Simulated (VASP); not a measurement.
```
Th Ru
1.0
     7.75333    0.00000    0.00000
     0.00000    7.75333    0.00000
     0.00000    0.00000    7.75333
Th Ru
8 16
Direct
  0.25000 0.25000 0.25000
  0.75000 0.75000 0.25000
  0.75000 0.25000 0.75000
  0.25000 0.75000 0.75000
  0.00000 0.00000 0.00000
  0.50000 0.50000 0.00000
  0.50000 0.00000 0.50000
  0.00000 0.50000 0.50000
  0.62500 0.12500 0.12500
  0.12500 0.62500 0.12500
  0.12500 0.12500 0.62500
  0.62500 0.62500 0.62500
  0.62500 0.37500 0.37500
  0.12500 0.87500 0.37500
  0.12500 0.37500 0.87500
  0.62500 0.87500 0.87500
  0.87500 0.12500 0.37500
  0.37500 0.62500 0.37500
  0.37500 0.12500 0.87500
  0.87500 0.62500 0.87500
  0.87500 0.37500 0.12500
  0.37500 0.87500 0.12500
  0.37500 0.37500 0.62500
  0.87500 0.87500 0.62500
```

Space group Fd-3m; a generated structure, not necessarily the stable one; built by placing these elements on a known structure type; changed on purpose from its base cell (volume × 1.08); computed pressure about −14 GPa in this cell.

These are results of VASP Kohn-Sham DFT of a periodic cell, revPBE with D3(BJ), VASP PAW PBE potentials, recommended in VASP, not measurements.

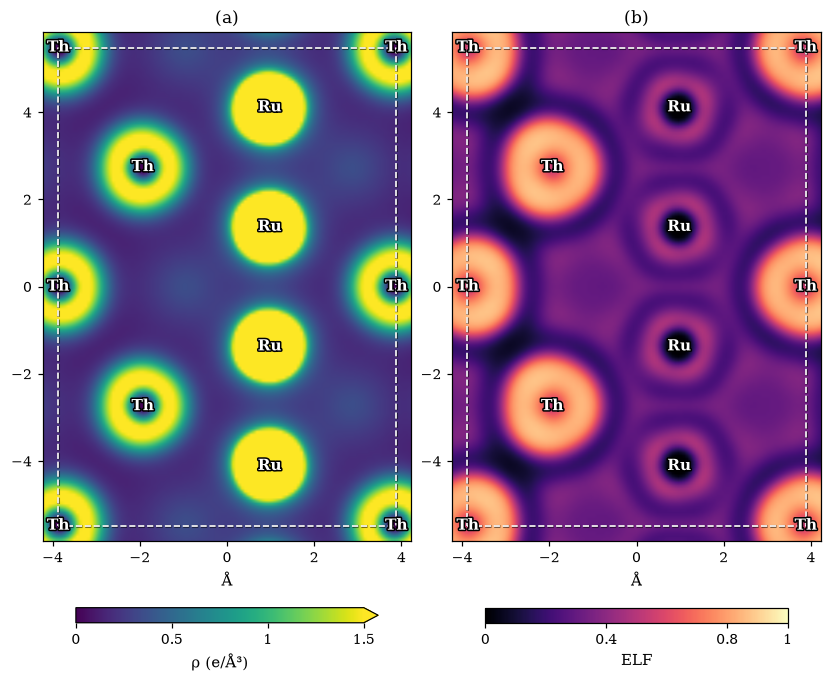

ThRu$_{2}$. (a) valence pseudo-density; (b) electron localisation function on the (110) plane of the conventional cell.

Core electrons are frozen (PAW), and the valence fields are smoothed inside the atomic spheres.

What does the map show?

- The plane passes through Th and Ru nuclei.
- Ru–Ru (2.74 Å): ρ at the midpoint is about 0.35 e/Å³; the ELF is about 0.30 at the midpoint (no shared electron pair shows on this line).
- Th–Ru (3.21 Å): the density is about 0.22 e/Å³ at the midpoint; the ELF is about 0.20 at the midpoint: no localised pair shows between them.
- Th–Th (3.36 Å): the density is about 0.15 e/Å³ at the midpoint; the ELF is about 0.05 at the midpoint (no localised pair shows between them).
- Between the atoms the lowest density in this plane is 0.15 e/Å³.
- The features right at Th and Ru lie inside the PAW spheres, where the map follows smoothed inner orbitals and isn't to be read closely.

The revPBE+D3(BJ) single point behind this (6 atoms in its input) took 6 min (wall time) on one MPI rank of Intel Xeon Platinum 8259CL (Skylake/Cascade Lake). The command was `mpirun -np 1 vasp_std > vasp.out`. The host was shared with other jobs, which can slow a run.
